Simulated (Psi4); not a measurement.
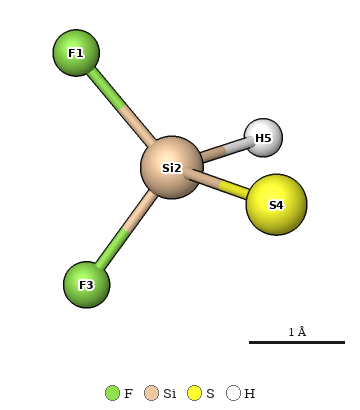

*The structure as given in the input (ball-and-stick view, seen at a tilt; atoms are numbered from 1 in the order of the input).*

Bond lengths as drawn: F–Si 1.58 Å, H–Si 1.47 Å and S–Si 2.10 Å.

**SiHSF₂: single-point calculation**

System: SiHSF₂, multiplicity 2, SMILES F[SiH](F)[S].
Method: MN15/cc-pVTZ, UKS (Psi4 1.11).

The geometry comes from this level: PBE0-D4/def2-TZVP.

### The program's output
```
=> Loading Basis Set <=

    Name: CC-PVTZ
    Role: ORBITAL
    Keyword: BASIS

         ---------------------------------------------------------
                                   SCF
                              UKS Reference
                        1 Threads,   1525 MiB Core
         ---------------------------------------------------------

  ==> Geometry <==

    Molecular point group: c1
    Full point group: C1

    Geometry (in Angstrom), charge = 0, multiplicity = 2:

       Center              X                  Y                   Z               Mass
    ------------   -----------------  -----------------  -----------------  -----------------
         F            0.112982661279    -0.416107626523     1.645728814335    18.998403162730
         SI           0.495082661279     0.034092373477     0.177128814335    27.976926534650
         F            0.488282661279     1.616592373477     0.205928814335    18.998403162730
         S           -0.848517338721    -0.728707626523    -1.249971185665    31.972071174400
         H            1.840482661279    -0.459207626523    -0.168571185665     1.007825032230

  Running in c1 symmetry.

  Rotational constants: A =      0.24102  B =      0.11159  C =      0.08359 [cm^-1]
  Rotational constants: A =   7225.48102  B =   3345.39586  C =   2505.82078 [MHz]
  Nuclear repulsion =  219.048892368938851

  Charge       = 0
  Multiplicity = 2
  Electrons    = 49
  Nalpha       = 25
  Nbeta        = 24

  ==> Algorithm <==

  SCF Algorithm Type is PK.
  DIIS enabled.
  MOM disabled.
  Fractional occupation disabled.
  Guess Type is SAD.
  Energy threshold   = 1.00e-03
  Density threshold  = 1.00e-03
  Integral threshold = 1.00e-12

  ==> Primary Basis <==

  Basis Set: CC-PVTZ
    Blend: CC-PVTZ
    Number of shells: 50
    Number of basis functions: 142
    Number of Cartesian functions: 163
    Spherical Harmonics?: true
    Max angular momentum: 3

  ==> DFT Potential <==

   => LibXC <=

    Version 7.1.2

   => Composite Functional: MN15 <=

   MN15 Hybrid Meta-GGA Exchange-Correlation Functional

    Deriv               =              1
    GGA                 =           TRUE
    Meta                =           TRUE

    Exchange Hybrid     =           TRUE
    MP2 Hybrid          =          FALSE

   => Exchange Functionals <=

    1.0000   XC_HYB_MGGA_X_MN15

   => Exact (HF) Exchange <=

    0.4400               HF

   => Correlation Functionals <=

    1.0000   XC_MGGA_C_MN15

   => LibXC Density Thresholds  <==

    XC_MGGA_C_MN15:  1.00E-15
    XC_HYB_MGGA_X_MN15:  1.00E-15

   => Molecular Quadrature <=

    Radial Scheme          =       TREUTLER
    Pruning Scheme         =           NONE
    Nuclear Scheme         =       TREUTLER

    Blocking Scheme        =         OCTREE
    BS radius alpha        =              1
    Pruning alpha          =              1
    Radial Points          =             99
    Spherical Points       =            590
    Total Points           =         278173
    Total Blocks           =           2088
    Max Points             =            255
    Max Functions          =            142
    Weights Tolerance      =       1.00E-15

  ==> Integral Setup <==

  Using in-core PK algorithm.
   Calculation information:
      Number of atoms:                   5
      Number of AO shells:              50
      Number of primitives:            180
      Number of atomic orbitals:       163
      Number of basis functions:       142

      Integral cutoff                 1.00e-12
      Number of threads:                 1

  Performing in-core PK
  Using 103093562 doubles for integral storage.
  We computed 781665 shell quartets total.
  Whereas there are 813450 unique shell quartets.

  ==> DiskJK: Disk-Based J/K Matrices <==

    J tasked:                  Yes
    K tasked:                  Yes
    wK tasked:                  No
    Memory [MiB]:             1029
    Schwarz Cutoff:          1E-12

  Cached 5.0% of DFT collocation blocks in 0.120 [GiB].

  Minimum eigenvalue in the overlap matrix is 2.8613203594E-03.
  Reciprocal condition number of the overlap matrix is 6.1432792797E-04.
    Using symmetric orthogonalization.

  ==> Pre-Iterations <==

  SCF Guess: Superposition of Atomic Densities via on-the-fly atomic UHF (no occupation information).

   -------------------------
    Irrep   Nso     Nmo
   -------------------------
     A        142     142
   -------------------------
    Total     142     142
   -------------------------

  ==> Iterations <==

                        Total Energy        Delta E     RMS |[F,P]|

   @UKS iter SAD:  -887.23759531748169   -8.87238e+02   0.00000e+00
   @UKS iter   1:  -887.70283288476605   -4.65238e-01   4.21219e-03 ADIIS/DIIS
   @UKS iter   2:  -887.64541723328591    5.74157e-02   5.50371e-03 ADIIS/DIIS
   @UKS iter   3:  -887.80395032935905   -1.58533e-01   4.82015e-04 ADIIS/DIIS
   @UKS iter   4:  -887.80551991793095   -1.56959e-03   8.61109e-05 DIIS
   @UKS iter   5:  -887.80561923507832   -9.93171e-05   2.86382e-05 DIIS
  Energy and wave function converged.

  ==> Post-Iterations <==

   Electrons on quadrature grid:
      Nalpha   =   24.9999998726 ; deviation = -1.274e-07
      Nbeta    =   23.9999998914 ; deviation = -1.086e-07
      Ntotal   =   48.9999997640 ; deviation = -2.360e-07

   @Spin Contamination Metric:   3.017527762E-03
   @S^2 Expected:                7.500000000E-01
   @S^2 Observed:                7.530175278E-01
   @S   Expected:                5.000000000E-01
   @S   Observed:                5.000000000E-01

    Orbital Energies [Eh]
    ---------------------

    Alpha Occupied:

       1A    -87.904633     2A    -65.399040     3A    -24.302415
       4A    -24.302383     5A     -7.758717     6A     -5.962851
       7A     -5.949589     8A     -5.942550     9A     -5.251832
      10A     -3.779040    11A     -3.777990    12A     -3.776295
      13A     -1.260209    14A     -1.238423    15A     -0.782670
      16A     -0.627807    17A     -0.567659    18A     -0.552470
      19A     -0.539025    20A     -0.509158    21A     -0.494068
      22A     -0.469189    23A     -0.397386    24A     -0.366639
      25A     -0.345034

    Alpha Virtual:

      26A      0.045856    27A      0.059881    28A      0.062667
      29A      0.107864    30A      0.165201    31A      0.209545
      32A      0.238451    33A      0.238526    34A      0.261570
      35A      0.264807    36A      0.289539    37A      0.337849
      38A      0.342504    39A      0.356195    40A      0.373600
      41A      0.384873    42A      0.509120    43A      0.511001
      44A      0.525713    45A      0.541311    46A      0.574139
      47A      0.607161    48A      0.738124    49A      0.778317
      50A      0.804613    51A      0.814484    52A      0.853887
      53A      0.857658    54A      0.907400    55A      0.940728
      56A      0.947067    57A      0.987533    58A      1.038918
      59A      1.044316    60A      1.048962    61A      1.101008
      62A      1.186667    63A      1.193236    64A      1.204895
      65A      1.244729    66A      1.246461    67A      1.333072
      68A      1.381142    69A      1.448648    70A      1.484954
      71A      1.490923    72A      1.535219    73A      1.582423
      74A      1.586438    75A      1.590469    76A      1.609566
      77A      1.622180    78A      1.703220    79A      1.748382
      80A      1.775914    81A      1.810883    82A      1.847961
      83A      1.892930    84A      1.930723    85A      1.992914
      86A      2.053165    87A      2.094983    88A      2.177767
      89A      2.235916    90A      2.252268    91A      2.269118
      92A      2.453660    93A      2.463929    94A      2.524335
      95A      2.565489    96A      2.584981    97A      2.660031
      98A      2.769581    99A      2.856588   100A      2.961037
     101A      3.256359   102A      3.264546   103A      3.377692
     104A      3.378085   105A      3.638135   106A      3.848231
     107A      3.879185   108A      3.922995   109A      4.125340
     110A      4.558670   111A      4.565546   112A      4.586353
     113A      4.591065   114A      4.672885   115A      5.077799
     116A      5.232958   117A      6.696657   118A      6.706839
     119A      6.721541   120A      6.722217   121A      6.723968
     122A      6.726575   123A      6.744783   124A      6.752924
     125A      6.765166   126A      6.765652   127A      6.776447
     128A      6.787217   129A      6.806664   130A      6.818210
     131A      8.089593   132A      8.099972   133A      8.118124
     134A      8.171564   135A      8.372092   136A      8.381943
     137A      8.396692   138A      8.453100   139A      8.506656
     140A      8.529525   141A     10.601916   142A     10.650665

    Beta Occupied:

       1A    -87.900572     2A    -65.399077     3A    -24.302343
       4A    -24.302310     5A     -7.755457     6A     -5.955267
       7A     -5.948035     8A     -5.940991     9A     -5.252006
      10A     -3.779142    11A     -3.778248    12A     -3.776377
      13A     -1.260042    14A     -1.238268    15A     -0.743882
      16A     -0.624081    17A     -0.567371    18A     -0.550791
      19A     -0.537044    20A     -0.509050    21A     -0.493897
      22A     -0.460697    23A     -0.382089    24A     -0.328129

    Beta Virtual:

      25A     -0.169464    26A      0.044440    27A      0.063921
      28A      0.073753    29A      0.114569    30A      0.174298
      31A      0.217304    32A      0.239514    33A      0.246359
      34A      0.272710    35A      0.279542    36A      0.319244
      37A      0.348690    38A      0.354248    39A      0.379376
      40A      0.394797    41A      0.416167    42A      0.515154
      43A      0.517779    44A      0.531250    45A      0.565074
      46A      0.595038    47A      0.609562    48A      0.737026
      49A      0.779445    50A      0.803891    51A      0.831806
      52A      0.854184    53A      0.856369    54A      0.907925
      55A      0.940120    56A      0.944664    57A      0.987492
      58A      1.031978    59A      1.039034    60A      1.045989
      61A      1.105712    62A      1.186125    63A      1.202495
      64A      1.213999    65A      1.241378    66A      1.253594
      67A      1.339411    68A      1.386013    69A      1.449476
      70A      1.540792    71A      1.549389    72A      1.576645
      73A      1.599648    74A      1.600524    75A      1.601976
      76A      1.669752    77A      1.674923    78A      1.719944
      79A      1.771662    80A      1.818002    81A      1.849137
      82A      1.878812    83A      1.922833    84A      1.930480
      85A      2.037029    86A      2.054353    87A      2.102912
      88A      2.195252    89A      2.218881    90A      2.237045
      91A      2.269971    92A      2.453701    93A      2.462300
      94A      2.519710    95A      2.565730    96A      2.584402
      97A      2.659728    98A      2.771958    99A      2.855941
     100A      2.952204   101A      3.244810   102A      3.271203
     103A      3.356783   104A      3.373445   105A      3.628736
     106A      3.857415   107A      3.883411   108A      3.926984
     109A      4.138889   110A      4.558149   111A      4.565431
     112A      4.586168   113A      4.591087   114A      4.671710
     115A      5.077553   116A      5.232444   117A      6.696761
     118A      6.706841   119A      6.721503   120A      6.722162
     121A      6.723909   122A      6.726550   123A      6.744742
     124A      6.752952   125A      6.765248   126A      6.765729
     127A      6.776436   128A      6.787215   129A      6.806747
     130A      6.818254   131A      8.089621   132A      8.099946
     133A      8.118172   134A      8.171493   135A      8.372113
     136A      8.381932   137A      8.396879   138A      8.453398
     139A      8.506868   140A      8.529804   141A     10.602017
     142A     10.650632

    Final Occupation by Irrep:
              A
    DOCC [    24 ]
    SOCC [     1 ]
    NA   [    25 ]
    NB   [    24 ]

  @UKS Final Energy:  -887.80561923507832

   => Energetics <=

    Nuclear Repulsion Energy =            219.0488923689388514
    One-Electron Energy =               -1666.5797567315103151
    Two-Electron Energy =                 598.3165494400925581
    DFT Exchange-Correlation Energy =     -38.5913043125993696
    Empirical Dispersion Energy =           0.0000000000000000
    VV10 Nonlocal Energy =                  0.0000000000000000
    Total Energy =                       -887.8056192350783249

  UHF NO Occupations:
  HONO-2 :   23  A 1.9997025
  HONO-1 :   24  A 1.9990412
  HONO-0 :   25  A 1.0000000
  LUNO+0 :   26  A 0.0009588
  LUNO+1 :   27  A 0.0002975
  LUNO+2 :   28  A 0.0001871
  LUNO+3 :   29  A 0.0000573

Computation Completed

Properties will be evaluated at   0.000000,   0.000000,   0.000000 [a0]

Properties computed using the SCF density matrix

 Multipole Moments:

 ------------------------------------------------------------------------------------
     Multipole            Electronic (a.u.)      Nuclear  (a.u.)        Total (a.u.)
 ------------------------------------------------------------------------------------

 L = 1.  Multiply by 2.5417464519 to convert [e a0] to [Debye]
 Dipole X            :         -0.9307375            1.1465921            0.2158546
 Dipole Y            :          1.3675064           -1.5814621           -0.2139557
 Dipole Z            :          1.6878449           -1.9339232           -0.2460783
 Magnitude           :                                                    0.3910560

 ------------------------------------------------------------------------------------

	total time  =         53 seconds =       0.88 minutes
```

The run was set up as follows.

### The input (f2hssi.py)
```python
import psi4

psi4.set_memory('1600 MB')
psi4.set_num_threads(1)
psi4.core.set_output_file('output.dat', False)

m = psi4.geometry("""
0 2
F     -0.294700    -0.440200     1.515400
Si     0.087400     0.010000     0.046800
F      0.080600     1.592500     0.075600
S     -1.256200    -0.752800    -1.380300
H      1.432800    -0.483300    -0.298900
symmetry c1
""")

options = {'reference': 'uks', 'puream': True, 'scf_type': 'pk', 'dft_radial_points': 99, 'dft_spherical_points': 590, 'd_convergence': 0.001, 'e_convergence': 0.001, 'maxiter': 150}
psi4.set_options(options)

e, wfn = psi4.energy("mn15/cc-pVTZ", molecule=m, return_wfn=True)
print('E =', round(e, 9))
```

Command:
```bash
python f2hssi.py
```

### Summary

- outcome: converged
- total energy: −887.805619 hartree
- basis functions: 142
- ⟨S²⟩: 0.753
- dipole moment: 0.99 D
- hardware: 1 thread of Intel Xeon (Sapphire Rapids), 16 GiB of memory available, shared host
- wall time: 56 s
- peak memory: 1.3 GiB

### Notes

Settings noted for this run: scf_conv set to 0.001 (from 0.01). These settings are looser than, or depart from, a standard set-up, so the numbers are not reference values for this system.
